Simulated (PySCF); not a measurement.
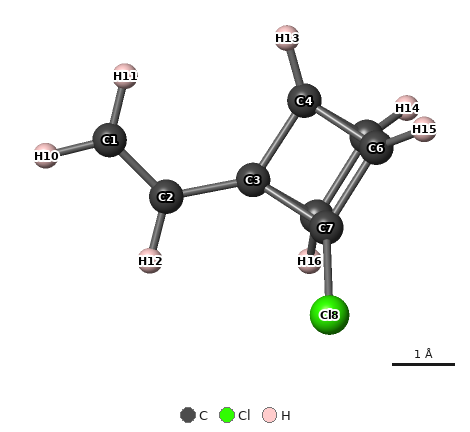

The input geometry (ball-and-stick view, seen on its broad side; atoms are numbered from 1 in the order of the input).

C8H7Cl: excited-state calculation

C8H7Cl, computed with TDA BLYP/def2-SVPD, vertical, gas phase, core orbitals frozen in the response (PySCF 2.14.0).

The geometry comes from this level: GFN2-xTB. It belongs to a series of runs on one base structure; here: BLYP/def2-SVPD; 3 states, TDA; damp 0.3; aux def2-qzvpp-jkfit.

## Input
```
{"job": {"kind": "uv", "xc": "BLYP", "basis": "def2-SVPD", "nstates": 3, "ntriplets": 5, "tda": true, "scf": {"damp": 0.3, "aux": "def2-qzvpp-jkfit"}}, "charge": 0, "multiplicity": 1}
C      2.590386     0.348730    -0.430485
C      1.554819    -0.463001    -0.592451
C      0.219574    -0.194683    -0.101436
C     -0.404548     0.984268     0.676075
C     -1.399663     0.048713     1.311531
C     -1.735933     0.741708     0.017907
C     -1.132995    -0.448155    -0.753753
Cl    -1.514898    -1.091021    -2.305228
C     -0.801636    -1.137049     0.535790
H      3.562672     0.106985    -0.821242
H      2.500416     1.281531     0.099701
H      1.660070    -1.398166    -1.128708
H      0.022506     1.899652     1.040724
H     -1.887740     0.090119     2.267528
H     -2.527407     1.420646    -0.236369
H     -0.713223    -2.181332     0.768054
```

The first line tells a small driver script what to run in PySCF; the rest is the geometry in Å.

Hardware: 1 CPU thread, shared host.

Command:
```bash
OMP_NUM_THREADS=1 python <driver script> task.json out
```

## The program's output
```
damping 0.30 in the first 6 cycles
final grid: 139016 points
cycle   1  E = -768.4811735392  dE =  1.512e+00  |g| = 5.194e-01  |ddm| = 1.351e+01
cycle   2  E = -768.5134082014  dE = -3.223e-02  |g| = 4.207e-01  |ddm| = 2.476e+00
cycle   3  E = -768.5176660267  dE = -4.258e-03  |g| = 3.990e-01  |ddm| = 2.126e+00
cycle   4  E = -768.5079313995  dE =  9.735e-03  |g| = 4.408e-01  |ddm| = 2.447e+00
cycle   5  E = -768.4827881487  dE =  2.514e-02  |g| = 5.363e-01  |ddm| = 2.991e+00
cycle   6  E = -768.1424695368  dE =  3.403e-01  |g| = 1.230e+00  |ddm| = 6.338e+00
cycle   7  E = -766.7726265777  dE =  1.370e+00  |g| = 2.522e+00  |ddm| = 1.103e+01
cycle   8  E = -768.5418322858  dE = -1.769e+00  |g| = 2.684e-01  |ddm| = 6.945e+00
cycle   9  E = -768.5445558804  dE = -2.724e-03  |g| = 2.506e-01  |ddm| = 1.244e+00
cycle  10  E = -768.5601289165  dE = -1.557e-02  |g| = 2.907e-02  |ddm| = 6.117e-01
cycle  11  E = -768.5603142700  dE = -1.854e-04  |g| = 1.347e-02  |ddm| = 1.211e-01
cycle  12  E = -768.5603590855  dE = -4.482e-05  |g| = 3.216e-03  |ddm| = 3.763e-02
cycle  13  E = -768.5603609239  dE = -1.838e-06  |g| = 1.730e-03  |ddm| = 1.270e-02
cycle  14  E = -768.5603617014  dE = -7.775e-07  |g| = 3.938e-04  |ddm| = 6.027e-03
cycle  15  E = -768.5603617392  dE = -3.771e-08  |g| = 1.294e-04  |ddm| = 1.652e-03
cycle  16  E = -768.5603617434  dE = -4.236e-09  |g| = 3.308e-05  |ddm| = 5.063e-04
cycle  17  E = -768.5603617436  dE = -2.010e-10  |g| = 1.981e-05  |ddm| = 1.512e-04
converged SCF energy = -768.5603617436

Static polarisability (au): isotropic 102.228, principal 81.707 101.794 123.184

Singlet excitations
state   eV       nm        f      main configurations
  1   4.8494    255.7   0.02336   H-1->L 0.67, H->L 0.30
  2   5.2465    236.3   0.05803   H->L+1 0.81, H->L 0.12
  3   5.3969    229.7   0.19774   H->L 0.39, H-1->L 0.24, H->L+1 0.15

Triplet excitations (Tamm-Dancoff, eV): 3.9206 4.6855 5.0233 5.4315 5.4639
```

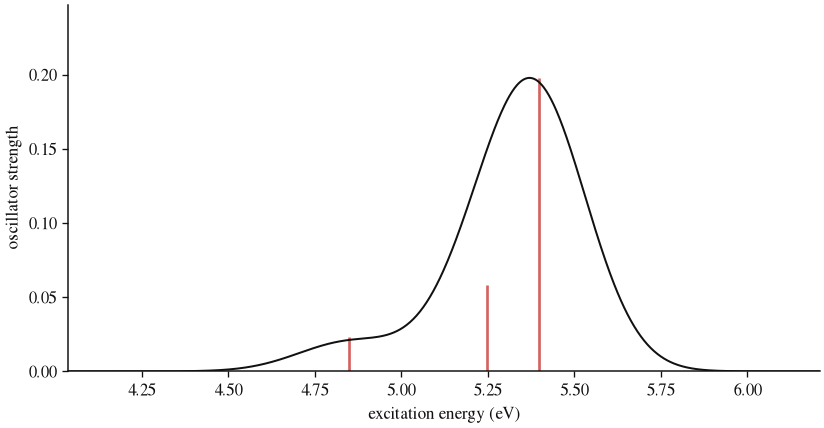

Computed excitations as sticks (degenerate states added up, dark ones marked on the axis), with a Gaussian envelope of 0.35 eV full width at half maximum, scaled to the tallest. Of the 3 states the lowest lies at 4.85 eV (f = 0.023); the strongest line is at 5.40 eV, or 230 nm (f = 0.198).

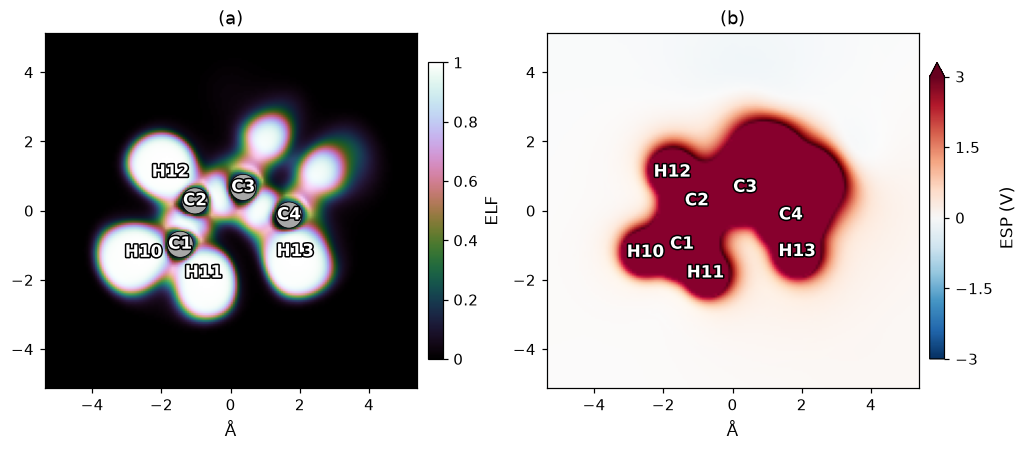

(a) ELF; (b) electrostatic potential on the plane of atoms H10, C1 and H11. Grey discs, where drawn, cover atomic cores. C–C (1.33 Å): the ELF peaks at about 0.90 between the atoms; a multiple bond by its length, whose ELF region spreads away from the axis. C–C (1.45 Å): the ELF peaks at about 0.95 between the atoms, which marks a covalent bond. The potential has no marked negative region in this plane.

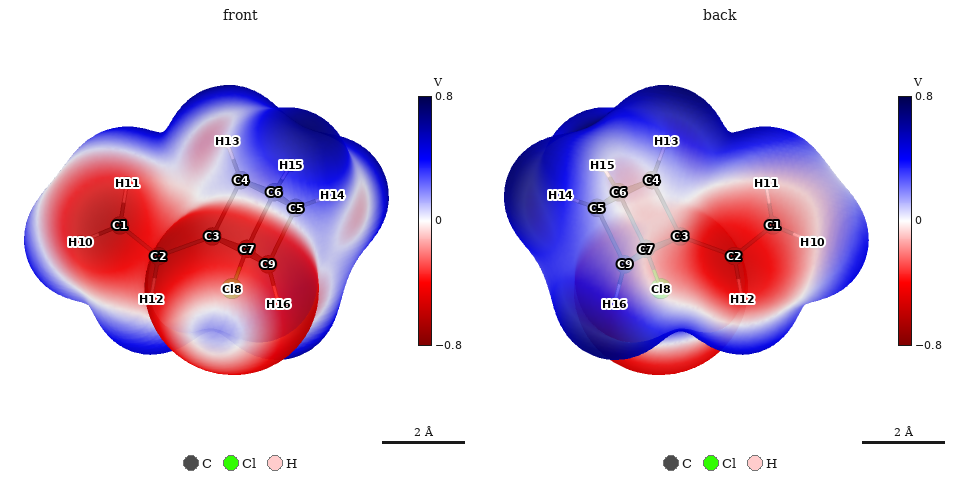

The molecular electrostatic potential painted on the density surface at 0.001 e/bohr³, seen at a tilt and from behind; red is negative and blue positive. A positive charge is drawn to the negative regions and a negative charge to the positive ones. Its dipole moment is 1.86 D.

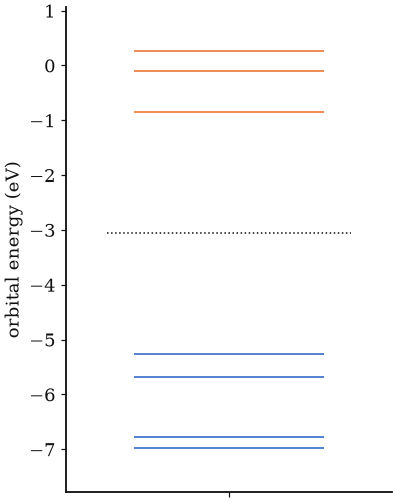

Orbital energies near the frontier; the dotted line parts filled from empty levels, and levels within 0.02 eV of each other stand side by side. Highest filled −5.25 eV, lowest empty −0.85 eV, 4.40 eV apart.

## Key numbers

```csv
quantity,value
outcome,converged
total energy,−768.560362 hartree
HOMO,−5.25 eV
LUMO,−0.85 eV
dipole moment,1.86 D
mean polarisability,102.23 a.u.
lowest singlet excitation,4.85 eV
wall time,3.6 min
peak memory,0.72 GiB
```

## Remarks

Settings chosen away from the usual ones: BLYP/def2-SVPD; 3 states, TDA; damp 0.3; aux def2-qzvpp-jkfit.

Hardware used: one thread of AMD EPYC. The machine was shared with other jobs.
